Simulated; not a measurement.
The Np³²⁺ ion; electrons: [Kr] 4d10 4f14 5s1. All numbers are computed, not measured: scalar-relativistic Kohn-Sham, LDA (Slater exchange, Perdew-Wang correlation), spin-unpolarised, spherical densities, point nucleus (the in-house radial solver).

```
Z 93
configuration [Kr] 4d10 4f14 5s1
relativity scalar-relativistic
functional lda,pw
spin unpolarised
nucleus point
c 137.035999084
```

Wanted: the number of electrons inside radius r (solid) and the radial density 4πr²ρ (dashed).

The count levels off at 61 electrons. Half of them lie within 0.211 bohr, 90 % within 0.452 bohr and 99 % within 0.691 bohr. The radial density has minima at 0.0171, 0.0743 and 0.212 bohr, where the count stands at 1.8, 10.9 and 30.7; these part the shells that the density resolves.

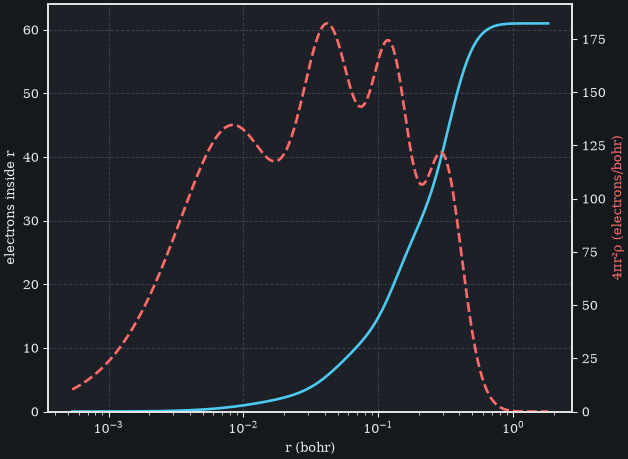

Time and hardware: the run behind this took 0.18 s of wall time on one thread (processor not recorded).
